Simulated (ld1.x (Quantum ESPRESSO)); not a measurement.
# Pseudopotential generation for cadmium: TM, LDA (PW92), part 2 of 2

Do these settings give a usable potential? It is generated, then checked for transferability, scattering, ghosts and hardness.

ld1.x (Quantum ESPRESSO) 7.5; LDA (PW92), scalar-relativistic. The steps go on from the part before.

### 3 Transferability test

Cd.test.in

```
 &input
   title='Cd', zed=48., rel=1, dft='PW', iswitch=2,
   config='[Kr] 4d10 5s2 5p0'
 /
 &test
   file_pseudo='Cd.UPF', nconf=10,
   configts(1)='4d10 5s2 5p0',
   configts(2)='4d10 5s1 5p0',
   configts(3)='4d10 5s0 5p0',
   configts(4)='4d9 5s0 5p0',
   configts(5)='4d9 5s2 5p0',
   configts(6)='4d10 5s0 5p1',
   configts(7)='4d10 5s0 5p2',
   configts(8)='4d8 5s0 5p0',
   configts(9)='4d10 5s1 5p0', lsdts(9)=1,
   configts(10)='4d9 5s0 5p0', lsdts(10)=1
 /
```

Started as:

```console
$ ld1.x < Cd.test.in > Cd.test.out
```

Cd.test.out, the pseudopotential blocks, each with the warnings that came before it:

```text
     ---------------------- Testing the pseudopotential ----------------------

     Cd
     scalar relativistic calculation

     atomic number is 48.00   valence charge is 12.00
     dft =PW   lsd =0 sic =0 latt =0  beta=0.20 tr2=1.0E-14
     mesh =1239 r(mesh) =  99.86297 xmin = -7.00 dx = 0.01250

     n l     nl             e AE (Ry)        e PS (Ry)    De AE-PS (Ry)
     3 2     4D   1(10.00)       -0.87453       -0.87454        0.00001
     1 0     5S   1( 2.00)       -0.43769       -0.43769        0.00000
     2 1     5P   1( 0.00)       -0.09743       -0.09743       -0.00000

     eps = 2.6E-16  iter =  6

     Etot =  -11179.222207 Ry,   -5589.611104 Ha, -152101.066704 eV
     Etotps =  -114.063181 Ry,     -57.031591 Ha,   -1551.908641 eV

     Ekin =      77.712801 Ry,      38.856400 Ha,    1057.336518 eV
     Encl =    -238.377792 Ry,    -119.188896 Ha,   -3243.295089 eV
     Ehrt =      86.989817 Ry,      43.494909 Ha,    1183.556756 eV
     Ecxc =     -38.461744 Ry,     -19.230872 Ha,    -523.298684 eV
     (Ecc =     -19.597874 Ry,      -9.798937 Ha,    -266.642666 eV)
     Epseu=      -1.926263 Ry,      -0.963131 Ha,     -26.208141 eV

     ---------------------- End of pseudopotential test ----------------------

     ---------------------- Testing the pseudopotential ----------------------

     Cd
     scalar relativistic calculation

     atomic number is 48.00   valence charge is 12.00
     dft =PW   lsd =0 sic =0 latt =0  beta=0.20 tr2=1.0E-14
     mesh =1239 r(mesh) =  99.86297 xmin = -7.00 dx = 0.01250

     n l     nl             e AE (Ry)        e PS (Ry)    De AE-PS (Ry)
     3 2     4D   1(10.00)       -1.52490       -1.52211       -0.00279
     1 0     5S   1( 1.00)       -0.98867       -0.98961        0.00094
     2 1     5P   1( 0.00)       -0.55934       -0.55993        0.00060

     eps = 2.6E-15  iter =  7

     Etot =  -11178.515017 Ry,   -5589.257509 Ha, -152091.444898 eV
     Etotps =  -113.355512 Ry,     -56.677756 Ha,   -1542.280306 eV
     dEtot_ae =       0.707190 Ry
     dEtot_ps =       0.707670 Ry,   Delta E=      -0.000480 Ry

     Ekin =      78.251799 Ry,      39.125900 Ha,    1064.669970 eV
     Encl =    -230.786686 Ry,    -115.393343 Ha,   -3140.012823 eV
     Ehrt =      79.550762 Ry,      39.775381 Ha,    1082.343260 eV
     Ecxc =     -38.027573 Ry,     -19.013787 Ha,    -517.391493 eV
     (Ecc =     -19.597874 Ry,      -9.798937 Ha,    -266.642666 eV)
     Epseu=      -2.343814 Ry,      -1.171907 Ha,     -31.889219 eV

     ---------------------- End of pseudopotential test ----------------------

     Warning: n=2, l=1 expected 0 nodes, found 1
     ---------------------- Testing the pseudopotential ----------------------

     Cd
     scalar relativistic calculation

     atomic number is 48.00   valence charge is 12.00
     dft =PW   lsd =0 sic =0 latt =0  beta=0.20 tr2=1.0E-14
     mesh =1239 r(mesh) =  99.86297 xmin = -7.00 dx = 0.01250

     n l     nl             e AE (Ry)        e PS (Ry)    De AE-PS (Ry)
     3 2     4D   1(10.00)       -2.25716       -2.25219       -0.00497
     1 0     5S   1( 0.00)       -1.59135       -1.59558        0.00423
     2 1     5P   1( 0.00)       -1.08191       -1.08191        0.00000

     eps = 8.4E-17  iter =  7

     Etot =  -11177.227755 Ry,   -5588.613878 Ha, -152073.930805 eV
     Etotps =  -112.065770 Ry,     -56.032885 Ha,   -1524.732473 eV
     dEtot_ae =       1.994452 Ry
     dEtot_ps =       1.997412 Ry,   Delta E=      -0.002960 Ry

     Ekin =      78.976344 Ry,      39.488172 Ha,    1074.527903 eV
     Encl =    -222.227331 Ry,    -111.113666 Ha,   -3023.556874 eV
     Ehrt =      71.798883 Ry,      35.899442 Ha,     976.873569 eV
     Ecxc =     -37.557587 Ry,     -18.778793 Ha,    -510.997000 eV
     (Ecc =     -19.597874 Ry,      -9.798937 Ha,    -266.642666 eV)
     Epseu=      -3.056079 Ry,      -1.528039 Ha,     -41.580070 eV

     ---------------------- End of pseudopotential test ----------------------

     Warning: n=1, l=0 expected 0 nodes, found 1
     ---------------------- Testing the pseudopotential ----------------------

     Cd
     scalar relativistic calculation

     atomic number is 48.00   valence charge is 12.00
     dft =PW   lsd =0 sic =0 latt =0  beta=0.20 tr2=1.0E-14
     mesh =1239 r(mesh) =  99.86297 xmin = -7.00 dx = 0.01250

     n l     nl             e AE (Ry)        e PS (Ry)    De AE-PS (Ry)
     3 2     4D   1( 9.00)       -3.38539       -3.39424        0.00886  !
     1 0     5S   1( 0.00)       -2.39472       -2.40388        0.00916  !
     2 1     5P   1( 0.00)       -1.78761       -1.78761        0.00000

     eps = 1.7E-17  iter =  7

     Etot =  -11174.415625 Ry,   -5587.207812 Ha, -152035.669818 eV
     Etotps =  -109.252252 Ry,     -54.626126 Ha,   -1486.452609 eV
     dEtot_ae =       4.806582 Ry
     dEtot_ps =       4.810930 Ry,   Delta E=      -0.004347 Ry

     Ekin =      75.750856 Ry,      37.875428 Ha,    1030.642903 eV
     Encl =    -206.441909 Ry,    -103.220954 Ha,   -2808.785256 eV
     Ehrt =      60.707807 Ry,      30.353904 Ha,     825.971798 eV
     Ecxc =     -36.291029 Ry,     -18.145514 Ha,    -493.764600 eV
     (Ecc =     -19.597874 Ry,      -9.798937 Ha,    -266.642666 eV)
     Epseu=      -2.977978 Ry,      -1.488989 Ha,     -40.517454 eV

     ---------------------- End of pseudopotential test ----------------------

     ---------------------- Testing the pseudopotential ----------------------

     Cd
     scalar relativistic calculation

     atomic number is 48.00   valence charge is 12.00
     dft =PW   lsd =0 sic =0 latt =0  beta=0.20 tr2=1.0E-14
     mesh =1239 r(mesh) =  99.86297 xmin = -7.00 dx = 0.01250

     n l     nl             e AE (Ry)        e PS (Ry)    De AE-PS (Ry)
     3 2     4D   1( 9.00)       -1.81938       -1.82931        0.00993  !
     1 0     5S   1( 2.00)       -1.09880       -1.09560       -0.00320
     2 1     5P   1( 0.00)       -0.63185       -0.73243        0.10058  !

     eps = 1.2E-15  iter =  9

     Etot =  -11177.888230 Ry,   -5588.944115 Ha, -152082.917016 eV
     Etotps =  -112.724447 Ry,     -56.362224 Ha,   -1533.694234 eV
     dEtot_ae =       1.333978 Ry
     dEtot_ps =       1.338734 Ry,   Delta E=      -0.004757 Ry

     Ekin =      74.645152 Ry,      37.322576 Ha,    1015.599036 eV
     Encl =    -225.061125 Ry,    -112.530563 Ha,   -3062.112606 eV
     Ehrt =      76.400790 Ry,      38.200395 Ha,    1039.485700 eV
     Ecxc =     -37.392955 Ry,     -18.696478 Ha,    -508.757075 eV
     (Ecc =     -19.597874 Ry,      -9.798937 Ha,    -266.642666 eV)
     Epseu=      -1.316308 Ry,      -0.658154 Ha,     -17.909289 eV

     ---------------------- End of pseudopotential test ----------------------

     ---------------------- Testing the pseudopotential ----------------------

     Cd
     scalar relativistic calculation

     atomic number is 48.00   valence charge is 12.00
     dft =PW   lsd =0 sic =0 latt =0  beta=0.20 tr2=1.0E-14
     mesh =1239 r(mesh) =  99.86297 xmin = -7.00 dx = 0.01250

     n l     nl             e AE (Ry)        e PS (Ry)    De AE-PS (Ry)
     3 2     4D   1(10.00)       -1.63855       -1.63599       -0.00256
     1 0     5S   1( 0.00)       -1.06412       -1.06559        0.00147
     2 1     5P   1( 1.00)       -0.62382       -0.62459        0.00077

     eps = 7.3E-15  iter =  8

     Etot =  -11178.080848 Ry,   -5589.040424 Ha, -152085.537718 eV
     Etotps =  -112.920788 Ry,     -56.460394 Ha,   -1536.365587 eV
     dEtot_ae =       1.141359 Ry
     dEtot_ps =       1.142393 Ry,   Delta E=      -0.001034 Ry

     Ekin =      78.859110 Ry,      39.429555 Ha,    1072.932848 eV
     Encl =    -229.464848 Ry,    -114.732424 Ha,   -3122.028308 eV
     Ehrt =      78.301406 Ry,      39.150703 Ha,    1065.344905 eV
     Ecxc =     -37.893945 Ry,     -18.946972 Ha,    -515.573387 eV
     (Ecc =     -19.597874 Ry,      -9.798937 Ha,    -266.642666 eV)
     Epseu=      -2.722511 Ry,      -1.361255 Ha,     -37.041646 eV

     ---------------------- End of pseudopotential test ----------------------

     ---------------------- Testing the pseudopotential ----------------------

     Cd
     scalar relativistic calculation

     atomic number is 48.00   valence charge is 12.00
     dft =PW   lsd =0 sic =0 latt =0  beta=0.20 tr2=1.0E-14
     mesh =1239 r(mesh) =  99.86297 xmin = -7.00 dx = 0.01250

     n l     nl             e AE (Ry)        e PS (Ry)    De AE-PS (Ry)
     3 2     4D   1(10.00)       -1.13022       -1.12905       -0.00117
     1 0     5S   1( 0.00)       -0.60429       -0.60494        0.00064
     2 1     5P   1( 2.00)       -0.21632       -0.21642        0.00011

     eps = 2.6E-15  iter = 10

     Etot =  -11178.493681 Ry,   -5589.246840 Ha, -152091.154595 eV
     Etotps =  -113.334064 Ry,     -56.667032 Ha,   -1541.988500 eV
     dEtot_ae =       0.728527 Ry
     dEtot_ps =       0.729117 Ry,   Delta E=      -0.000590 Ry

     Ekin =      78.838339 Ry,      39.419169 Ha,    1072.650245 eV
     Encl =    -235.467600 Ry,    -117.733800 Ha,   -3203.699911 eV
     Ehrt =      84.073007 Ry,      42.036503 Ha,    1143.871530 eV
     Ecxc =     -38.200134 Ry,     -19.100067 Ha,    -519.739295 eV
     (Ecc =     -19.597874 Ry,      -9.798937 Ha,    -266.642666 eV)
     Epseu=      -2.577676 Ry,      -1.288838 Ha,     -35.071070 eV

     ---------------------- End of pseudopotential test ----------------------

     ---------------------- Testing the pseudopotential ----------------------

     Cd
     scalar relativistic calculation

     atomic number is 48.00   valence charge is 12.00
     dft =PW   lsd =0 sic =0 latt =0  beta=0.20 tr2=1.0E-14
     mesh =1239 r(mesh) =  99.86297 xmin = -7.00 dx = 0.01250

     n l     nl             e AE (Ry)        e PS (Ry)    De AE-PS (Ry)
     3 2     4D   1( 8.00)       -4.61067       -4.64495        0.03428  !
     1 0     5S   1( 0.00)       -3.26763       -3.26763        0.00000
     2 1     5P   1( 0.00)       -2.57178       -2.57178        0.00000

     eps = 1.2E-18  iter =  7

     Etot =  -11170.425705 Ry,   -5585.212852 Ha, -151981.384194 eV
     Etotps =  -105.241127 Ry,     -52.620564 Ha,   -1431.878478 eV
     dEtot_ae =       8.796502 Ry
     dEtot_ps =       8.822054 Ry,   Delta E=      -0.025552 Ry

     Ekin =      71.478746 Ry,      35.739373 Ha,     972.517877 eV
     Encl =    -188.841619 Ry,     -94.420809 Ha,   -2569.321116 eV
     Ehrt =      49.829187 Ry,      24.914593 Ha,     677.960623 eV
     Ecxc =     -34.851790 Ry,     -17.425895 Ha,    -474.182766 eV
     (Ecc =     -19.597874 Ry,      -9.798937 Ha,    -266.642666 eV)
     Epseu=      -2.855650 Ry,      -1.427825 Ha,     -38.853096 eV

     ---------------------- End of pseudopotential test ----------------------

     ---------------------- Testing the pseudopotential ----------------------

     Cd
     scalar relativistic calculation

     atomic number is 48.00   valence charge is 12.00
     dft =PW   lsd =1 sic =0 latt =0  beta=0.20 tr2=1.0E-14
     mesh =1239 r(mesh) =  99.86297 xmin = -7.00 dx = 0.01250

     n l     nl             e AE (Ry)        e PS (Ry)    De AE-PS (Ry)
     3 2     4D   1( 5.00)       -1.53062       -1.52827       -0.00236
     1 0     5S   1( 1.00)       -1.01441       -1.01543        0.00102
     2 1     5P   1( 0.00)       -0.58205       -0.58279        0.00074
     3 2     4D   2( 5.00)       -1.51420       -1.51119       -0.00301
     1 0     5S   2( 0.00)       -0.95378       -0.95484        0.00106
     2 1     5P   2( 0.00)       -0.52721       -0.52781        0.00060

     eps = 9.4E-16  iter =  9

     Etot =  -11178.529981 Ry,   -5589.264990 Ha, -152091.648486 eV
     Etotps =  -113.370472 Ry,     -56.685236 Ha,   -1542.483851 eV
     dEtot_ae =       0.692226 Ry
     dEtot_ps =       0.692709 Ry,   Delta E=      -0.000483 Ry

     Ekin =      78.274372 Ry,      39.137186 Ha,    1064.977085 eV
     Encl =    -230.820038 Ry,    -115.410019 Ha,   -3140.466605 eV
     Ehrt =      79.571572 Ry,      39.785786 Ha,    1082.626392 eV
     Ecxc =     -38.046642 Ry,     -19.023321 Ha,    -517.650933 eV
     (Ecc =     -19.597874 Ry,      -9.798937 Ha,    -266.642666 eV)
     Epseu=      -2.349736 Ry,      -1.174868 Ha,     -31.969791 eV

     ---------------------- End of pseudopotential test ----------------------

     ---------------------- Testing the pseudopotential ----------------------

     Cd
     scalar relativistic calculation

     atomic number is 48.00   valence charge is 12.00
     dft =PW   lsd =1 sic =0 latt =0  beta=0.20 tr2=1.0E-14
     mesh =1239 r(mesh) =  99.86297 xmin = -7.00 dx = 0.01250

     n l     nl             e AE (Ry)        e PS (Ry)    De AE-PS (Ry)
     3 2     4D   1( 5.00)       -3.41122       -3.42109        0.00987  !
     1 0     5S   1( 0.00)       -2.40618       -2.43429        0.02811  !
     2 1     5P   1( 0.00)       -1.79575       -1.79575        0.00000
     3 2     4D   2( 4.00)       -3.35756       -3.36519        0.00764  !
     1 0     5S   2( 0.00)       -2.38234       -2.38712        0.00478
     2 1     5P   2( 0.00)       -1.77880       -1.77880        0.00000

     eps = 6.4E-15  iter =  9

     Etot =  -11174.429032 Ry,   -5587.214516 Ha, -152035.852241 eV
     Etotps =  -109.266220 Ry,     -54.633110 Ha,   -1486.642660 eV
     dEtot_ae =       4.793175 Ry
     dEtot_ps =       4.796961 Ry,   Delta E=      -0.003786 Ry

     Ekin =      75.760603 Ry,      37.880302 Ha,    1030.775518 eV
     Encl =    -206.455217 Ry,    -103.227609 Ha,   -2808.966328 eV
     Ehrt =      60.713488 Ry,      30.356744 Ha,     826.049092 eV
     Ecxc =     -36.306668 Ry,     -18.153334 Ha,    -493.977388 eV
     (Ecc =     -19.597874 Ry,      -9.798937 Ha,    -266.642666 eV)
     Epseu=      -2.978426 Ry,      -1.489213 Ha,     -40.523554 eV

     ---------------------- End of pseudopotential test ----------------------
```

Energies count from the reference configuration 4d10 5s2 5p0; the error is all-electron less pseudo. Spin-polarised rows fill open shells by Hund's rule and count from the unpolarised reference. A star marks tests that logged a warning.

```csv
valence configuration,charge,ΔE all-electron (eV),error AE − PS (meV)
4d10 5s1 5p0,+1,9.622,-6.5
4d10 5s0 5p0 *,+2,27.136,-40
4d9 5s0 5p0 *,+3,65.397,-59
4d9 5s2 5p0,+1,18.150,-65
4d10 5s0 5p1,+1,15.529,-14
4d10 5s0 5p2,0,9.912,-8.0
4d8 5s0 5p0,+4,119.683,-348
4d10 5s1 5p0 (spin-polarised),+1,9.418,-6.6
4d9 5s0 5p0 (spin-polarised),+3,65.214,-52
```

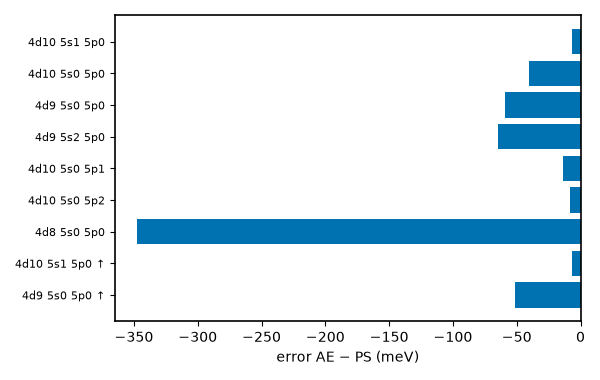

Error of the potential in each test configuration; ↑ marks spin-polarised tests.

### 4 Scattering by logarithmic derivatives

Taken from the files of the generation run. The phase is arctan(r·u′/u) with u = r·R, unwrapped, with energies in Ry. A pole is an energy at which the radial function vanishes at the test radius. The pseudo phase is shifted by a multiple of π to meet the all-electron one at the reference energy. Levels narrower than the energy grid can be missing from the poles. The last column is the largest difference on the grid between −1 and +1 Ry.

| channel | radius (bohr) | reference (Ry) | poles AE | poles PS | window around the reference with phases within 0.05 rad (Ry) | largest difference near zero (rad) |
| --- | --- | --- | --- | --- | --- | --- |
| s | 2.48 | -0.44 | 1.90 | 1.67 | below 2.4 | 0.012 |
| p | 2.48 | -0.10 | 3.25 | -2.90, 2.99 | -2.8 to 4.1 | 0.010 |
| d | 2.48 | -0.87 | -0.66 | -0.66 | the whole range | 0.000 |

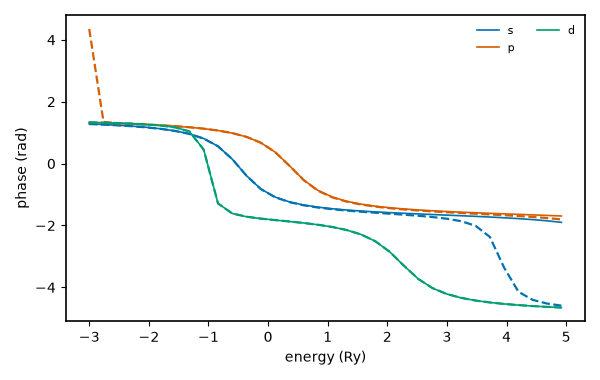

Phases by channel: all-electron solid, pseudo dashed.

### 5 Cutoff and ghost test in a Bessel basis

A separate test, outside the generator: the pseudo-atom's Hamiltonian at the reference potential is diagonalised in spherical Bessel functions j_l(qr) that vanish at 20 bohr, with q² up to the cutoff.

All-electron valence levels (Ry): 5s -0.4377, 5p -0.0974, 4d -0.8745. The lowest levels of each channel (Ry) by cutoff; the last column sums, over occupied levels, occupation times the distance from the level at 400 Ry. A positive value at high cutoff is not a bound level.

| cutoff (Ry) | s #1 | s #2 | p #1 | p #2 | d #1 | f #1 | Σ f·Δε (mRy) |
| --- | --- | --- | --- | --- | --- | --- | --- |
| 8 | -2.5212 | -0.4325 | -0.0966 | 0.0509 | 0.0580 | 0.1142 | 9335.8 |
| 12 | -5.7854 | -0.4333 | -0.0976 | 0.0508 | 0.0307 | 0.1142 | 9061.1 |
| 21 | -9.7715 | -0.4372 | -0.8537 | -0.0972 | -0.2746 | 0.1142 | 6000.8 |
| 30 | -10.9892 | -0.4376 | -2.1099 | -0.0973 | -0.5412 | 0.1142 | 3333.9 |
| 40 | -11.5403 | -0.4376 | -2.5737 | -0.0974 | -0.7558 | 0.1142 | 1187.1 |
| 55 | -11.7251 | -0.4377 | -2.8402 | -0.0974 | -0.8536 | 0.1142 | 209.7 |
| 70 | -11.7620 | -0.4377 | -2.9056 | -0.0974 | -0.8720 | 0.1142 | 25.4 |
| 80 | -11.7670 | -0.4377 | -2.9162 | -0.0974 | -0.8739 | 0.1142 | 6.6 |
| 90 | -11.7693 | -0.4377 | -2.9187 | -0.0974 | -0.8744 | 0.1142 | 1.5 |
| 120 | -11.7702 | -0.4377 | -2.9206 | -0.0974 | -0.8744 | 0.1142 | 0.9 |
| 160 | -11.7703 | -0.4377 | -2.9207 | -0.0974 | -0.8745 | 0.1142 | 0.0 |
| 400 | -11.7703 | -0.4377 | -2.9207 | -0.0974 | -0.8745 | 0.1142 | 0.0 |

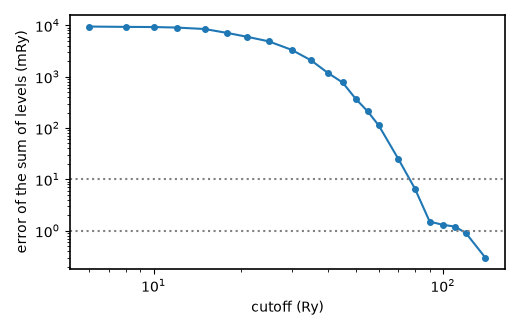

Occupation-weighted error of the valence levels against the cutoff; the dotted lines mark 10 and 1 mRy.

The sum stays within 10 mRy from 80 Ry and within 1 mRy from 120 Ry. The sum leaves out empty levels, which can need more. Ghost test: ghost states, bound below the all-electron valence or empty levels of the same l: s at -160.1 eV, p at -39.7 eV.

### 6 Outcome

What follows sums up all 2 parts.

| quantity | value |
| --- | --- |
| cutoffs for 10 and 1 mRy, occupied levels | 80 Ry and 120 Ry |
| bound ghosts | s at -160.14 eV, p at -39.74 eV |
| largest test error (AE − PS), unpolarised tests | -348 meV, for 4d8 5s0 5p0 |
| largest phase difference near zero energy, channels read | 0.012 rad |

A bound ghost (s, p) makes it unfit for use: electrons can fall into a state that the atom doesn't have. By total energies transferability is fair for so large an energy: the largest error is 348 meV on 119.7 eV, for 4d8 5s0 5p0. That test lies far up in energy; among those under 40 eV, nearer to bonding, the largest error is 65 meV. It counts as hard, with 80 Ry needed at the looser tolerance. The slowest occupied level is 4d: taken alone it needs 80 Ry to come within 1 mRy, against 21 Ry for 5s. Near zero energy the phases of the channels with partial waves agree within 0.012 rad. The pseudo curves have a pole with no partner nearby in the atom's: p at -2.90 Ry. These are tests on the free atom; a crystal test is still owed.

The calculation behind this needed 1.4 s on one thread of Arm Neoverse V2. The machine was shared with other jobs, which can slow a run.
